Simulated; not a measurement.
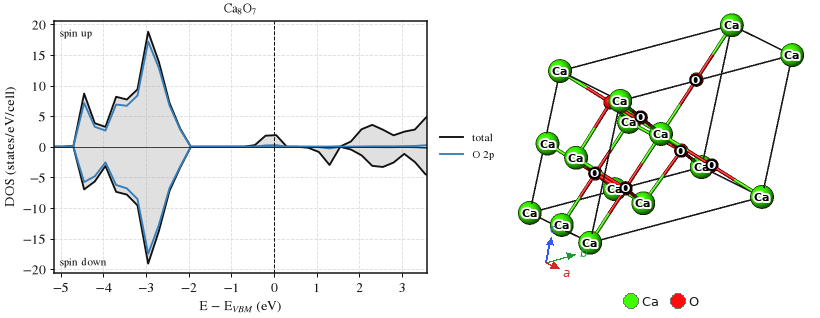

Density of states, beside the structure. Energies are counted from the top of the valence band. The partial curves are projected on Löwdin-orthogonalised atomic shells; they sum to less than the total at higher energies, where shells without a projector contribute. Spin-down states are drawn negative.

Calculation on Ca8O7 (defect cell), 15 atoms in the cell, cell charge +1 e.

Level of theory: DFT with PBE, PAW plane waves, spin-polarised, 4×4×4 k mesh, 420 eV cutoff, Fermi-Dirac smearing of 0.1 eV.

### Is there a gap at the Fermi level, and how wide?

There is a gap; over the k points computed it is 0.57 eV.

### What do the unequal spin channels mean for the moment?

The two spin channels differ: the cell has a net moment of 1.0 μB, with spin up in the majority.

The atoms aren't at rest in this cell (largest force 1.0 eV/Å), so the relaxed material can differ. The cell carries a charge of +1 e on a uniform background.

The run behind this (15 atoms in its input) took 49 s of wall time on 2 threads (processor not recorded). The program was a development build.
